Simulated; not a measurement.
# Layer-resolved density of states of Ag(511)

The density of states of Ag(511), projected onto the atoms of each layer (PBEsol, 22 × 8 k-points in the plane). Symbols along the top name the layers, the dashed line is the Fermi level. The brightest or darkest 1 % of values share one colour.

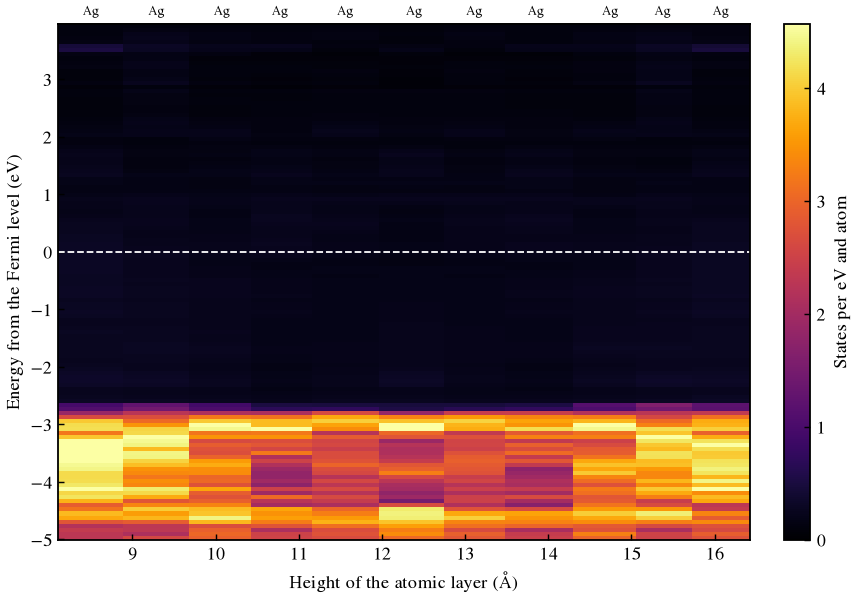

Within 1 eV of the Fermi level the lowest layer holds 0.26 states per eV and atom, the topmost 0.26 and the middle one 0.18. Near the lower face the layers keep the bulk's spacing, near the upper one they are relaxed.

Unless a measurement is named, the values are calculated.

Measured cost: 2.5 min on 4 threads of Intel Xeon Platinum 8581C at 2.10GHz (Emerald Rapids), shared host (SCF and DOS, PBEsol, Ag, 11 atoms, k-mesh 22×8×1, cutoff 420 eV).
